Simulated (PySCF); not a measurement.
# MnF2: ligand-field states

What do calculations give for the ligand-field states of MnF2?

Computed with PySCF 2.14.0 and routines of our own; the level stands in each step. Atoms count from 0.

### 1 The system as given

3 atoms, charge 0, states of the metal's open shell are computed; geometry from: model geometry, bond lengths from ionic radii.

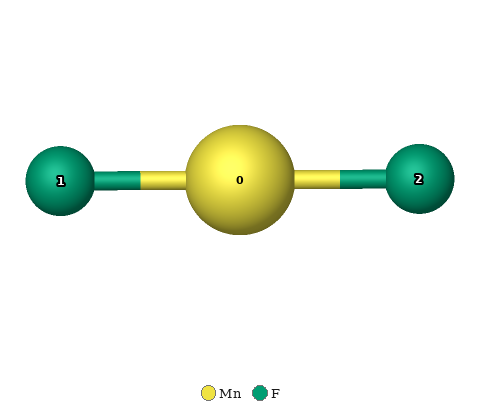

The starting geometry (manganese yellow, fluorine teal); sticks join atoms by distance alone.

### 2 Ligand-field states: state-averaged CASSCF

The job: settings as JSON, then the geometry in Å.

```
{"job": {"kind": "lf", "basis": {"metal": "x2c-TZVPall", "ligand": "x2c-SVPall"}, "nevpt": true}, "charge": 0, "metal": "Mn", "open_shell": "d5"}
Mn     0.000000     0.000000     0.000000
F      0.000000     0.000000     1.890000
F      0.000000     0.000000    -1.890000
```

Method: state-averaged CASSCF of the metal d shell, SC-NEVPT2 on the averaged canonical orbitals, state-interaction spin-orbit coupling.

Launch:

```console
> OMP_NUM_THREADS=1 python lf_run.py task.json out
```

One launch serves the whole session: the jobs run in the order shown.

The log of the run:

```text
basis functions 76, electrons 43, active (5e, 5o)
stage 1: DIIS on the effective Fock matrix, level shift 0.30
cycle   1  E = -1352.7766472099  dE = -1.353e+03  max|g| = 2.278e+00
cycle   2  E = -1354.0337693173  dE = -1.257e+00  max|g| = 2.134e+00
cycle   3  E = -1355.6086929023  dE = -1.575e+00  max|g| = 1.320e+00
cycle   4  E = -1356.0893205443  dE = -4.806e-01  max|g| = 2.398e-01
cycle   5  E = -1356.1209823595  dE = -3.166e-02  max|g| = 8.127e-02
cycle   6  E = -1356.1310667693  dE = -1.008e-02  max|g| = 3.789e-02
cycle   7  E = -1356.1314444301  dE = -3.777e-04  max|g| = 2.640e-02
cycle   8  E = -1356.1323300482  dE = -8.856e-04  max|g| = 2.239e-02
cycle   9  E = -1356.1330694006  dE = -7.394e-04  max|g| = 1.656e-02
cycle  10  E = -1356.1333719512  dE = -3.026e-04  max|g| = 1.153e-02
cycle  11  E = -1356.1335071116  dE = -1.352e-04  max|g| = 7.968e-03
cycle  12  E = -1356.1335290029  dE = -2.189e-05  max|g| = 8.384e-03
cycle  13  E = -1356.1335334309  dE = -4.428e-06  max|g| = 6.167e-03
cycle  14  E = -1356.1335427357  dE = -9.305e-06  max|g| = 6.629e-03
cycle  15  E = -1356.1335572160  dE = -1.448e-05  max|g| = 6.579e-03
cycle  16  E = -1356.1335688655  dE = -1.165e-05  max|g| = 6.024e-03
cycle  17  E = -1356.1335727986  dE = -3.933e-06  max|g| = 5.935e-03
cycle  18  E = -1356.1335769315  dE = -4.133e-06  max|g| = 5.576e-03
cycle  19  E = -1356.1335799988  dE = -3.067e-06  max|g| = 5.279e-03
cycle  20  E = -1356.1335834198  dE = -3.421e-06  max|g| = 4.931e-03
cycle  21  E = -1356.1335851944  dE = -1.775e-06  max|g| = 4.742e-03
cycle  22  E = -1356.1335875719  dE = -2.377e-06  max|g| = 4.456e-03
cycle  23  E = -1356.1335892254  dE = -1.654e-06  max|g| = 4.249e-03
cycle  24  E = -1356.1335906936  dE = -1.468e-06  max|g| = 4.054e-03
cycle  25  E = -1356.1335917018  dE = -1.008e-06  max|g| = 3.828e-03
cycle  26  E = -1356.1335928948  dE = -1.193e-06  max|g| = 3.800e-03
stage 2: quasi-Newton rotations from the point of smallest gradient
cycle  28  E = -1356.1336044418  dE = -1.155e-05  max|g| = 1.713e-03
cycle  29  E = -1356.1336063640  dE = -1.922e-06  max|g| = 8.867e-04
cycle  30  E = -1356.1336066474  dE = -2.833e-07  max|g| = 9.478e-05
cycle  31  E = -1356.1336066546  dE = -7.248e-09  max|g| = 4.792e-05
cycle  32  E = -1356.1336066564  dE = -1.766e-09  max|g| = 1.537e-05
cycle  33  E = -1356.1336066565  dE = -1.492e-10  max|g| = 3.500e-06
converged average energy = -1356.1336066565

 mult deg   label        CASSCF/cm-1   NEVPT2/cm-1
   6   1   6Sigmag+            0.0           0.0
   4   2   4Deltag         27099.0       23935.6
   4   2   4Phig           28554.2       25007.6
   4   2   4Pig            31388.0       26047.4
   4   1   4Sigmag+        29029.0       26474.6
   4   2   4Pig            29151.2       26774.8
   4   2   4Gammag         30118.3       27498.1
   4   1   4Sigmag-        34865.4       30427.4
   4   2   4Deltag         34878.6       30927.6
   4   1   4Sigmag+        37120.1       32534.6
   4   2   4Pig            40151.1       34832.4
   2   2   2Gammag         41132.2       37914.2
   2   2   2Phig           41724.0       38132.3
   2   1   2Sigmag+        41791.5       38296.4
   2   2   2Pig            41881.2       38328.0
   2   2   2Deltag         42097.7       38616.6
   2   2   2Hg             41958.1       39345.1
   2   2   2Deltag         45922.8       39926.9
   2   1   2Sigmag-        46454.1       39995.2
   2   2   2Ig             42812.6       40105.5
   2   2   2Pig            47562.4       40776.6
   2   2   2Pig            46511.9       41029.7
   2   2   2Phig           47482.8       41129.6
   2   2   2Deltag         49416.2       41205.8
   2   1   2Sigmag+        47694.3       41979.5
   2   2   2Gammag         47451.9       42433.9
   2   2   2Phig           48663.3       43409.0
   2   2   2Pig            50709.6       44047.7
   2   1   2Sigmag+        52090.5       44856.2
   4   1   4Sigmag-        51246.1       45232.7
   2   1   2Sigmag-        50554.5       45393.0
   2   2   2Deltag         51258.2       45725.6
   4   2   4Pig            51969.3       46697.6
   4   2   4Deltag         52808.0       46931.2
   2   2   2Hg             53040.9       47304.9
   4   2   4Phig           52875.6       47723.1
   2   2   2Pig            54341.4       48032.9
   2   2   2Deltag         56016.0       50086.2
   2   2   2Phig           57864.7       51374.0
   2   1   2Sigmag+        60200.8       51432.8
   2   2   2Gammag         57709.0       52420.3
   2   2   2Deltag         59351.2       53730.1
   2   2   2Pig            60410.6       54067.4
   2   1   2Sigmag-        61065.8       54847.6
   2   2   2Phig           61607.4       55682.1
   2   2   2Deltag         72088.9       63461.6
   2   2   2Pig            72917.3       64015.2
   2   2   2Pig            77907.4       67946.8
   2   1   2Sigmag+        77311.8       68559.2
   2   1   2Sigmag+        78608.4       69131.9
   2   2   2Deltag         79136.5       69689.5
   2   2   2Phig           79098.9       70037.9
   2   2   2Gammag         79731.8       70490.4
   2   2   2Pig            91664.9       78655.4
   2   1   2Sigmag-        96453.2       83378.1
   2   2   2Deltag        105081.4       91245.5
   2   1   2Sigmag+       108024.6       95053.6
   2   2   2Pig           110940.8       98384.2

spin-orbit levels / cm-1
      0.00  x2  6Sigmag+ 1.00
      0.01  x2  6Sigmag+ 1.00
      0.03  x2  6Sigmag+ 1.00
  23748.04  x2  4Deltag 0.99
  23849.73  x2  4Deltag 0.98
  23970.18  x2  4Deltag 0.98
  24104.13  x2  4Deltag 0.99
  24935.82  x2  4Phig 1.00
  24986.52  x2  4Phig 0.99
  25035.37  x2  4Phig 0.99
  25082.81  x2  4Phig 0.99
  25698.44  x2  4Pig 0.99
  25931.69  x2  4Pig 0.98
  26160.10  x2  4Pig 0.99
  26392.01  x2  4Pig 1.00
  26466.53  x2  4Sigmag+ 0.99
  26474.75  x2  4Sigmag+ 0.99
  26698.78  x2  4Pig 1.00
  26743.47  x2  4Pig 0.99
  26794.79  x2  4Pig 0.99
  26852.89  x2  4Pig 1.00
  27488.05  x2  4Gammag 1.00
  27500.12  x2  4Gammag 1.00
  27501.37  x2  4Gammag 1.00
  27505.14  x2  4Gammag 1.00
  30362.63  x2  4Sigmag- 0.97
  30407.45  x2  4Sigmag- 0.99
  30882.09  x2  4Deltag 1.00
  30914.09  x2  4Deltag 0.99
  30953.60  x2  4Deltag 0.99
```

Run time: 19 s. Hardware: 1 thread of Intel Xeon Platinum 8259CL at 2.50GHz, shared host; peak memory 0.24 GiB.

Key values:

```csv
quantity,value
spin-orbit constant ζ,303 cm⁻¹
```

Powder susceptibility:

```csv
T (K),χT (cm³ K/mol),μ(eff)
2,4.386,5.92
5,4.386,5.92
10,4.386,5.92
20,4.386,5.92
30,4.386,5.92
50,4.386,5.92
75,4.386,5.92
100,4.386,5.92
150,4.386,5.92
200,4.386,5.92
250,4.386,5.92
300,4.386,5.92
```

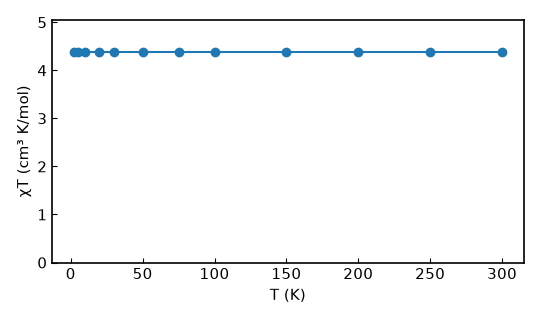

χT against temperature.

### 3 Ligand-field states: state-averaged CASSCF (bond angle at 170°)

The job: settings as JSON, then the geometry in Å.

```
{"job": {"kind": "lf", "basis": {"metal": "x2c-TZVPall", "ligand": "x2c-SVPall"}, "nevpt": true, "reuse": true}, "charge": 0, "metal": "Mn", "open_shell": "d5"}
Mn     0.000000     0.000000     0.000000
F      0.164724     0.000000     1.882808
F      0.164724     0.000000    -1.882808
```

With the program's defaults for keys left out, this is: state-averaged CASSCF of the metal d shell, SC-NEVPT2 on the averaged canonical orbitals, state-interaction spin-orbit coupling.

The log of the run:

```text
basis functions 76, electrons 43, active (5e, 5o)
start from the orbitals of the previous structure
stage 1: DIIS on the effective Fock matrix, level shift 0.30
cycle   1  E = -1355.9494106100  dE = -1.356e+03  max|g| = 1.013e+00
cycle   2  E = -1356.1176506053  dE = -1.682e-01  max|g| = 2.096e-01
cycle   3  E = -1356.1305180667  dE = -1.287e-02  max|g| = 5.781e-02
cycle   4  E = -1356.1318253399  dE = -1.307e-03  max|g| = 2.684e-02
cycle   5  E = -1356.1327175297  dE = -8.922e-04  max|g| = 1.314e-02
cycle   6  E = -1356.1329457888  dE = -2.283e-04  max|g| = 6.215e-03
cycle   7  E = -1356.1329999046  dE = -5.412e-05  max|g| = 4.725e-03
cycle   8  E = -1356.1330244591  dE = -2.455e-05  max|g| = 2.615e-03
cycle   9  E = -1356.1330325921  dE = -8.133e-06  max|g| = 1.823e-03
cycle  10  E = -1356.1330356142  dE = -3.022e-06  max|g| = 1.185e-03
...
cycle  34  E = -1356.1330375570  dE = -5.789e-10  max|g| = 6.405e-05
cycle  35  E = -1356.1330375571  dE = -4.161e-11  max|g| = 6.621e-05
cycle  36  E = -1356.1330375569  dE =  1.885e-10  max|g| = 6.989e-05
cycle  37  E = -1356.1330375565  dE =  3.724e-10  max|g| = 7.293e-05
cycle  38  E = -1356.1330375577  dE = -1.159e-09  max|g| = 6.227e-05
cycle  39  E = -1356.1330375582  dE = -5.439e-10  max|g| = 5.501e-05
cycle  40  E = -1356.1330375583  dE = -1.405e-10  max|g| = 5.637e-05
stage 2: quasi-Newton rotations from the point of smallest gradient
cycle  42  E = -1356.1330375604  dE = -4.663e-09  max|g| = 2.237e-05
cycle  43  E = -1356.1330375608  dE = -3.802e-10  max|g| = 1.890e-05
cycle  44  E = -1356.1330375609  dE = -1.460e-10  max|g| = 1.393e-06
converged average energy = -1356.1330375609

 mult deg   label        CASSCF/cm-1   NEVPT2/cm-1
   6   1   6A1                 0.0           0.0
   4   1   4A1             27159.2       24007.1
   4   1   4B2             27159.0       24007.3
   4   1   4B1             28538.6       24988.1
   4   1   4A2             28538.6       24988.2
   4   1   4A2             31365.2       26040.4
   4   1   4B1             31400.4       26147.4
   4   1   4A1             29049.6       26495.3
   4   1   4B1             29202.2       26753.0
   4   1   4A2             29153.1       26759.2
   4   1   4B2             30117.3       27495.5
   4   1   4A1             30117.3       27495.5
   4   1   4B2             34795.9       30545.1
   4   1   4B2             34949.1       30798.7
   4   1   4A1             34885.6       30924.2
   4   1   4A1             37126.5       32538.3
   4   1   4B1             40029.6       34717.3
   4   1   4A2             40155.2       34866.5
   2   1   2B2             41161.2       37950.5
   2   1   2A1             41161.2       37950.6
   2   1   2A2             41715.2       38111.7
   2   1   2B1             41715.6       38112.4
   2   1   2A1             41786.6       38292.9
   2   1   2A2             41866.1       38313.0
   2   1   2B1             41897.4       38349.6
   2   1   2B2             42092.4       38597.2
   2   1   2A1             42094.8       38601.4
   2   1   2B1             41995.9       39380.8
   2   1   2A2             41995.9       39380.8
   2   1   2B2             45965.2       39949.9
   2   1   2A1             45972.0       39967.1
   2   1   2B2             46512.6       40068.8
   2   1   2B2             42807.0       40096.3
   2   1   2A1             42807.0       40096.3
   2   1   2B1             47578.9       40796.7
   2   1   2A2             47591.0       40862.9
   2   1   2A2             46573.9       41002.1
   2   1   2B1             46557.4       41084.9
   2   1   2A2             47464.0       41094.4
   2   1   2B1             47464.0       41095.0
   2   1   2B2             49328.2       41176.1
   2   1   2A1             49328.4       41176.4
   2   1   2A1             47701.3       41986.2
   2   1   2B2             47503.3       42476.6
   2   1   2A1             47503.3       42476.6
   2   1   2B1             48702.1       43482.4
   2   1   2A2             48702.1       43482.4
   2   1   2A2             50639.3       44010.7
   2   1   2B1             50692.9       44048.3
   2   1   2A1             52087.3       44856.5
   4   1   4B2             51218.5       45204.0
   2   1   2B2             50574.6       45410.2
   2   1   2A1             51250.7       45719.0
   2   1   2B2             51252.0       45727.4
   4   1   4B1             51955.4       46699.4
   4   1   4A2             51974.2       46700.7
   4   1   4A1             52770.2       46899.8
   4   1   4B2             52770.3       46901.4
   2   1   2B1             52975.8       47267.3
   2   1   2A2             52975.8       47267.3

spin-orbit levels / cm-1
      0.00  x2  6A1 1.00
      0.03  x2  6A1 1.00
      0.05  x2  6A1 1.00
  23821.21  x2  4A1 0.50 4B2 0.50
  23921.37  x2  4A1 0.49 4B2 0.49
  24040.61  x2  4B2 0.49 4A1 0.49
  24173.71  x2  4B2 0.50 4A1 0.50
  24915.76  x2  4B1 0.50 4A2 0.50
  24967.20  x2  4B1 0.50 4A2 0.50
  25016.59  x2  4A2 0.49 4B1 0.49
  25064.31  x2  4A2 0.50 4B1 0.50
  25741.75  x2  4A2 0.57 4B1 0.42
  25966.00  x2  4A2 0.70 4B1 0.28
  26216.89  x2  4B1 0.70 4A2 0.28
  26440.32  x2  4B1 0.57 4A2 0.42
  26487.05  x2  4A1 0.99
  26495.22  x2  4A1 0.99
  26680.73  x2  4B1 0.51 4A2 0.48
  26725.42  x2  4B1 0.55 4A2 0.44
  26776.83  x2  4A2 0.55 4B1 0.44
  26834.66  x2  4A2 0.51 4B1 0.48
  27485.38  x2  4A1 0.50 4B2 0.50
  27497.47  x2  4B2 0.50 4A1 0.50
  27498.72  x2  4A1 0.50 4B2 0.50
  27502.50  x2  4B2 0.50 4A1 0.50
  30499.25  x2  4B2 0.95
  30537.55  x2  4B2 0.98
  30762.19  x2  4B2 0.90 4A1 0.07
  30793.46  x2  4B2 0.95 4A1 0.03
  30932.92  x2  4A1 0.98
```

Run time: 11 s. Hardware: 1 thread of Intel Xeon Platinum 8259CL at 2.50GHz, shared host; peak memory 0.24 GiB.

In short:

```csv
quantity,value
spin-orbit constant ζ,303 cm⁻¹
```

Powder susceptibility:

```csv
T (K),χT (cm³ K/mol),μ(eff)
2,4.386,5.92
20,4.386,5.92
100,4.386,5.92
300,4.386,5.92
```

### 4 Ligand-field states: state-averaged CASSCF (bond angle at 160°)

The job: settings as JSON, then the geometry in Å.

```
{"job": {"kind": "lf", "basis": {"metal": "x2c-TZVPall", "ligand": "x2c-SVPall"}, "nevpt": true, "reuse": true}, "charge": 0, "metal": "Mn", "open_shell": "d5"}
Mn     0.000000     0.000000     0.000000
F      0.328195     0.000000     1.861287
F      0.328195     0.000000    -1.861287
```

Level: state-averaged CASSCF of the metal d shell, SC-NEVPT2 on the averaged canonical orbitals, state-interaction spin-orbit coupling.

The log of the run:

```text
basis functions 76, electrons 43, active (5e, 5o)
start from the orbitals of the previous structure
stage 1: DIIS on the effective Fock matrix, level shift 0.30
cycle   1  E = -1355.9619646890  dE = -1.356e+03  max|g| = 7.663e-01
cycle   2  E = -1356.1163888527  dE = -1.544e-01  max|g| = 1.991e-01
cycle   3  E = -1356.1287669220  dE = -1.238e-02  max|g| = 5.668e-02
cycle   4  E = -1356.1300400563  dE = -1.273e-03  max|g| = 3.122e-02
cycle   5  E = -1356.1309608237  dE = -9.208e-04  max|g| = 1.326e-02
cycle   6  E = -1356.1311713219  dE = -2.105e-04  max|g| = 6.164e-03
cycle   7  E = -1356.1312349733  dE = -6.365e-05  max|g| = 4.566e-03
cycle   8  E = -1356.1312627225  dE = -2.775e-05  max|g| = 2.447e-03
cycle   9  E = -1356.1312682670  dE = -5.544e-06  max|g| = 1.672e-03
cycle  10  E = -1356.1312712121  dE = -2.945e-06  max|g| = 1.097e-03
cycle  11  E = -1356.1312724899  dE = -1.278e-06  max|g| = 6.756e-04
cycle  12  E = -1356.1312727620  dE = -2.722e-07  max|g| = 4.543e-04
cycle  13  E = -1356.1312728485  dE = -8.644e-08  max|g| = 2.851e-04
cycle  14  E = -1356.1312728749  dE = -2.646e-08  max|g| = 1.666e-04
cycle  15  E = -1356.1312728885  dE = -1.358e-08  max|g| = 8.713e-05
cycle  16  E = -1356.1312728917  dE = -3.189e-09  max|g| = 4.420e-05
cycle  17  E = -1356.1312728926  dE = -9.011e-10  max|g| = 3.451e-05
cycle  18  E = -1356.1312728933  dE = -6.828e-10  max|g| = 2.872e-05
cycle  19  E = -1356.1312728936  dE = -3.483e-10  max|g| = 1.799e-05
cycle  20  E = -1356.1312728938  dE = -1.789e-10  max|g| = 1.758e-05
cycle  21  E = -1356.1312728939  dE = -1.278e-10  max|g| = 9.735e-06
converged average energy = -1356.1312728939

 mult deg   label        CASSCF/cm-1   NEVPT2/cm-1
   6   1   6A1                 0.0           0.0
   4   1   4B2             27331.5       24213.9
   4   1   4A1             27335.4       24217.1
   4   1   4B1             28474.7       24892.6
   4   1   4A2             28475.5       24894.7
   4   1   4A2             31321.2       26059.4
   4   1   4A1             29108.9       26555.3
   4   1   4B1             31498.6       26557.7
   4   1   4B1             29302.0       26598.2
   4   1   4A2             29162.5       26722.0
   4   1   4B2             30114.4       27488.0
   4   1   4A1             30114.4       27488.0
   4   1   4B2             34576.2       30284.2
   4   1   4A1             34911.3       30919.4
   4   1   4B2             35164.1       31009.9
   4   1   4A1             37146.1       32550.5
   4   1   4B1             39682.3       34397.5
   4   1   4A2             40162.1       34962.1
   2   1   2A2             41652.4       37996.9
   2   1   2B1             41665.6       38013.9
   2   1   2A1             41232.5       38026.9
   2   1   2B2             41232.7       38027.8
   2   1   2A1             41752.5       38249.4
   2   1   2A2             41848.1       38313.2
   2   1   2B1             41946.1       38424.4
   2   1   2B2             42064.6       38526.8
   2   1   2A1             42096.2       38580.1
   2   1   2B1             42093.5       39457.2
   2   1   2A2             42093.3       39458.8
   2   1   2B2             46005.3       39869.6
   2   1   2A1             46083.7       40049.6
   2   1   2B2             42781.8       40056.4
   2   1   2A1             42781.8       40056.4
   2   1   2B2             46754.0       40417.5
   2   1   2B1             47633.2       40869.9
   2   1   2A2             46721.8       40870.9
   2   1   2A2             47405.7       40990.8
   2   1   2B1             47408.7       41020.7
   2   1   2A2             47683.6       41131.4
   2   1   2B2             49095.6       41141.6
   2   1   2A1             49099.0       41146.4
   2   1   2B1             46686.5       41234.2
   2   1   2A1             47732.5       42100.1
   2   1   2A1             47667.7       42520.3
   2   1   2B2             47678.8       42619.3
   2   1   2A2             48836.4       43690.1
   2   1   2B1             48836.1       43690.2
   2   1   2A2             50455.8       43966.6
   2   1   2B1             50645.4       44058.0
   2   1   2A1             52107.7       44959.2
   4   1   4B2             51155.8       45145.4
   2   1   2B2             50630.5       45452.3
   2   1   2A1             51210.3       45609.4
   2   1   2B2             51226.9       45719.7
   4   1   4A2             51970.4       46673.3
   4   1   4B1             51905.8       46674.5
   4   1   4A1             52659.0       46811.2
   4   1   4B2             52660.6       46814.3
   2   1   2B1             52790.4       47161.4
   2   1   2A2             52790.4       47161.4

spin-orbit levels / cm-1
      0.00  x2  6A1 1.00
      0.02  x2  6A1 1.00
      0.05  x2  6A1 1.00
  24033.61  x2  4B2 0.50 4A1 0.49
  24128.95  x2  4B2 0.50 4A1 0.48
  24244.46  x2  4A1 0.50 4B2 0.48
  24375.72  x2  4A1 0.50 4B2 0.49
  24816.64  x2  4B1 0.51 4A2 0.49
  24873.49  x2  4B1 0.51 4A2 0.47
  24926.60  x2  4A2 0.51 4B1 0.47
  24976.06  x2  4A2 0.50 4B1 0.48
  25882.36  x2  4A2 0.78 4B1 0.20
  26031.53  x2  4A2 0.94 4B1 0.04
  26542.55  x2  4A1 0.87 4B1 0.12
  26550.64  x2  4A1 0.91 4B1 0.06
  26567.00  x2  4B1 0.76 4A2 0.17 4A1 0.03
  26568.83  x2  4B1 0.81 4B1 0.14 4A2 0.03
  26602.17  x2  4B1 0.68 4A1 0.16 4B1 0.11
  26710.88  x2  4B1 0.57 4A2 0.26 4A2 0.14
  26723.87  x2  4A2 0.92 4B1 0.04
  26773.82  x2  4A2 0.58 4B1 0.19 4B1 0.17
  27477.80  x2  4A1 0.50 4B2 0.50
  27489.93  x2  4B2 0.50 4A1 0.50
  27491.18  x2  4B2 0.50 4A1 0.50
  27494.98  x2  4A1 0.50 4B2 0.50
  30249.15  x2  4B2 0.98
  30282.62  x2  4B2 0.98
  30901.11  x2  4A1 0.70 4B2 0.29
  30924.18  x2  4A1 0.95 4B2 0.04
  30991.59  x2  4B2 0.82 4A1 0.16
```

It took 10 s on 1 thread of Intel Xeon Platinum 8259CL at 2.50GHz, shared host; peak memory 0.24 GiB.

In short:

```csv
quantity,value
spin-orbit constant ζ,303 cm⁻¹
```

Powder susceptibility:

```csv
T (K),χT (cm³ K/mol),μ(eff)
2,4.386,5.92
20,4.386,5.92
100,4.386,5.92
300,4.386,5.92
```

(Part 1 of 2 ends here.)
